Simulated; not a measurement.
C2H5Si: several calculations on one system

### Relaxation

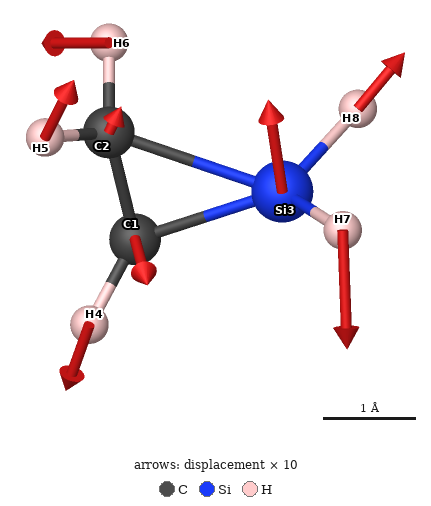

A relaxation of C$_{2}$H$_{5}$Si (multiplicity 2). The starting structure is drawn; red arrows show the displacements, magnified 10 times. The two geometries are superimposed by the best rigid fit.

A ball-and-stick model, seen face on.

The run was meant to prepare an end point of a later path (hydrogen shift) calculation, from a guessed geometry; whether the relaxed structure still is that end point isn't judged here.

All numbers below come from an electronic-structure code, UKS BLYP-D4/cc-pVDZ.

Input file:
```yaml
crystal:
  periodic: [false, false, false]
  atoms:
    - { symbol: C, position_ang: [-0.74074, 0.35176, -0.76685] }
    - { symbol: C, position_ang: [0.02238, 0.88192, 0.3556] }
    - { symbol: Si, position_ang: [0.34287, -1.00968, -0.2097] }
    - { symbol: H, position_ang: [-1.82156, 0.33873, -0.67501] }
    - { symbol: H, position_ang: [-0.46934, 1.265, 1.24263] }
    - { symbol: H, position_ang: [0.95016, 1.39925, 0.15378] }
    - { symbol: H, position_ang: [0.08709, -2.06387, 0.76626] }
    - { symbol: H, position_ang: [1.62913, -1.16311, -0.86671] }
magnetization:
  spin_polarized: true
  initial_magnetization: 1
basis:
  gaussian: { orbitals: cc-pVDZ }
hamiltonian:
  xc: blyp
  dispersion: d4
relax:
  f_tol: 0.02
  max_steps: 50
```

Command:
```bash
dft run input.yaml --threads 2 --pin off --max-ram 3072MiB --backend cpu --events-out ev --progress --plain --runs-dir out
```

What happened in the run?

Answer. Over 6 accepted moves (7 points after the start) the energy falls by 3.30 kcal/mol. The largest force component goes from 0.87 to 0.01 eV/Å. The line search rejected the trial step at point 3 of the run, counted from 0. The atom that moves furthest after the best rigid fit is H7 (0.13 Å). Largest moves by element: H 0.13 Å, Si 0.11 Å, C 0.08 Å. Among the contacts that change: C2–Si3 2.000 → 1.948 Å, Si3–H8 1.452 → 1.496 Å, Si3–H7 1.459 → 1.497 Å, C1–C2 1.457 → 1.490 Å. Among the angles between lasting bonds that change: Si3–C1–H4 123.8° → 133.2°, C1–Si3–H7 129.7° → 121.1°, C2–C1–H4 117.4° → 124.3°. The run took 10 s on 2 threads of Intel(R) Xeon(R) Platinum 8488C (Sapphire Rapids), with other jobs on the host, peak memory 0.17 GiB.

### Relaxation

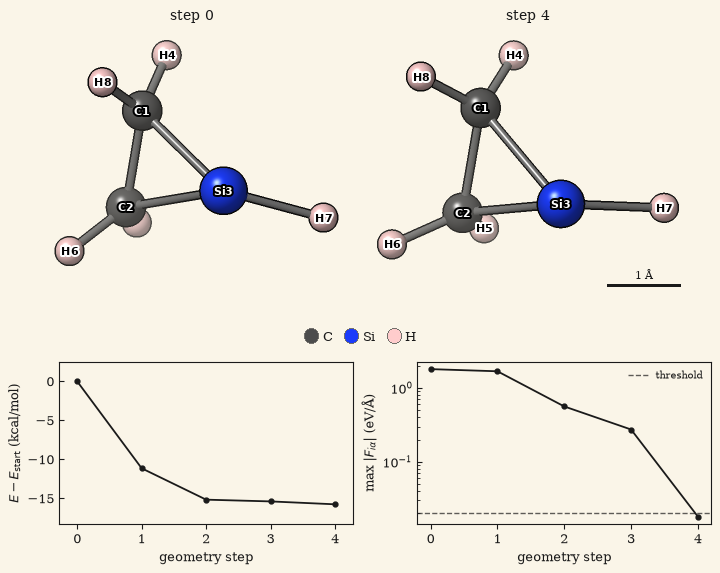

First and last geometry of a relaxation of C2H5Si (multiplicity 2), with the history of the run. A ball-and-stick model, seen at a tilt.

The run was meant to prepare an end point of a later path (hydrogen shift) calculation, from a guessed geometry; whether the relaxed structure still is that end point isn't judged here.

Level of theory: UKS BLYP-D4/cc-pVDZ.

Input file:
```yaml
crystal:
  periodic: [false, false, false]
  atoms:
    - { symbol: C, position_ang: [-0.74074, 0.35176, -0.76685] }
    - { symbol: C, position_ang: [0.02238, 0.88192, 0.3556] }
    - { symbol: Si, position_ang: [0.34287, -1.00968, -0.2097] }
    - { symbol: H, position_ang: [-1.82156, 0.33873, -0.67501] }
    - { symbol: H, position_ang: [-0.46934, 1.265, 1.24263] }
    - { symbol: H, position_ang: [0.95016, 1.39925, 0.15378] }
    - { symbol: H, position_ang: [0.08709, -2.06387, 0.76626] }
    - { symbol: H, position_ang: [-0.39351, 0.406, -1.79864] }
magnetization:
  spin_polarized: true
  initial_magnetization: 1
basis:
  gaussian: { orbitals: cc-pVDZ }
hamiltonian:
  xc: blyp
  dispersion: d4
relax:
  f_tol: 0.02
  max_steps: 50
```

Launched with:
```bash
dft run input.yaml --threads 2 --pin off --max-ram 3072MiB --backend cpu --events-out ev --progress --plain --runs-dir out
```

Q: Did the run converge, and what did it change?

A: It converged. The energy falls by 15.7 kcal/mol in 4 geometry steps. Largest force component: 1.8 eV/Å at the start, 0.018 eV/Å at the end. The largest move after the best rigid fit is that of H8, 0.30 Å. Largest moves by element: H 0.30 Å, Si 0.18 Å, C 0.14 Å. Some distances before and after: C1–C2 1.457 → 1.567 Å, C2–Si3 2.000 → 1.901 Å, C1–Si3 1.827 → 1.901 Å, Si3–H7 1.459 → 1.517 Å. Among the angles between lasting bonds that change: Si3–C1–H8 97.9° → 119.6°, Si3–C2–H6 105.2° → 119.8°, C1–Si3–H7 129.7° → 115.9°.

| step | E − E(0), kcal/mol | largest force component, eV/Å |
| --- | --- | --- |
| 0 | 0.00 | 1.8018 |
| 1 | -11.13 | 1.6841 |
| 2 | -15.15 | 0.5619 |
| 3 | -15.38 | 0.2736 |
| 4 | -15.75 | 0.0180 |

### Path

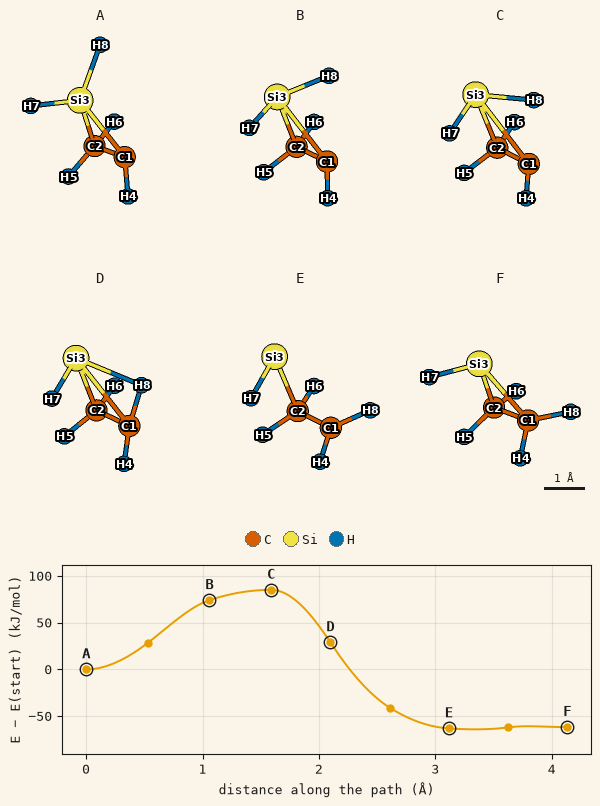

NEB run on C2H5Si (multiplicity 2). Images are numbered from 0 (start) to 8 (end). Frames A to F are images 0, 2, 3, 4, 6, 8. The picture is a ball-and-stick view, seen from a free direction.

Theory: UKS BLYP-D4/cc-pVDZ. Set-up: 7 movable images; climbing image; force threshold 0.05 eV/Å; iteration limit 60; starting path through a guess of the saddle point.

**Describe the mechanism and the energy profile.**

A hydrogen atom shifts from one atom to another. Breaking: Si3–H8 (1.50 → 1.57 at the top → 2.63 Å). Forming: C1–H8 (2.91 → 1.90 at the top → 1.10 Å). The energy climbs by 85.1 kJ/mol to image 3 and then falls by 146.8 kJ/mol, so the end point sits at −61.7 kJ/mol. Image 6 lies below both ends, at −63.1 kJ/mol, which points to an intermediate minimum that so few images don't resolve. The band is converged. At the top, the vibrational analysis gives one imaginary mode (604i cm⁻¹), as a transition state must have.

Cost: 2.5 min on 2 threads of Intel(R) Xeon(R) Platinum 8488C (Sapphire Rapids), on a shared host, peak memory 0.17 GiB.
